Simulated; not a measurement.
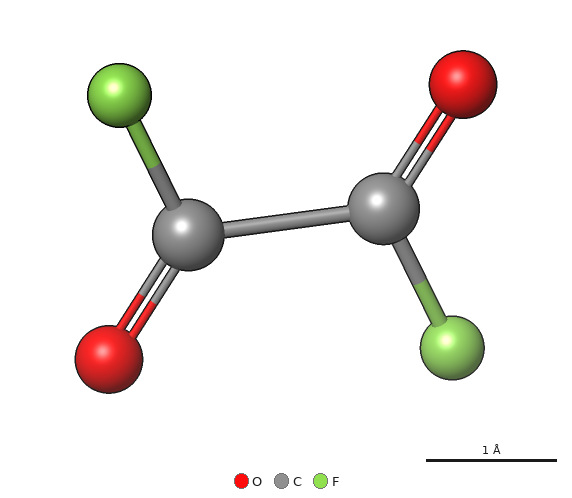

A ball-and-stick model of a molecule.

Computed geometry: PBE0-D4/def2-TZVP optimisation.

Description:

It has 6 atoms: 2 carbon, 2 fluorine and 2 oxygen (C2F2O2). As SMILES it reads `O=C(F)C(=O)F`. It has no ring. Among its groups: C–F bond. This geometry has C2h symmetry. All atoms lie on one plane. Coordination: 2 C trigonal planar.

The PBE0-D4/def2-TZVP relaxation behind this (6 atoms in its input) needed 15 s (wall time) on one NVIDIA H100 GPU, with 2 threads of AMD EPYC 7R13. The host and GPU were shared, and the program was a development build.
